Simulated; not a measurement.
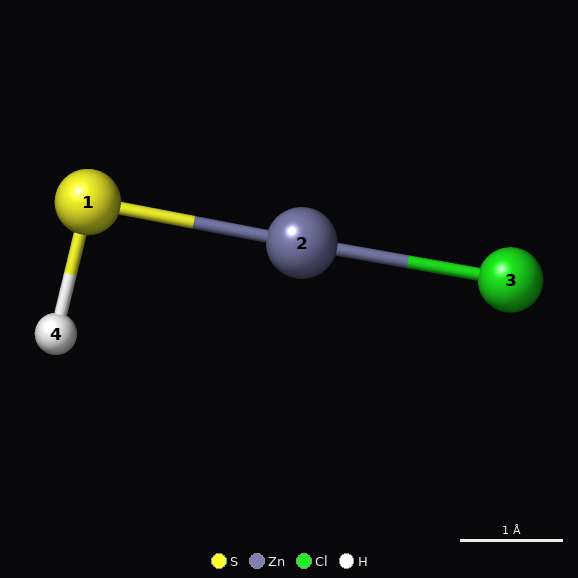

The view is orthographic, and the bar gives the scale. The geometry was computed by an optimisation with PBE0-D4/def2-TZVP.

Write Cartesian coordinates in Å in the frame of the picture: x to the right, y up, z towards the viewer, origin at the mean of the atomic positions.

```xyz
4
ClHSZn
S   -1.49   0.62   0.11
Zn   0.62   0.21   0.00
Cl   2.68  -0.15  -0.10
H   -1.81  -0.68  -0.01
```

A run of the PBE0-D4/def2-TZVP relaxation behind this (4 atoms in its input) took 7 s of wall time on 4 threads of Arm Neoverse V2. The host was shared, so the time is rough. The program was a development build.
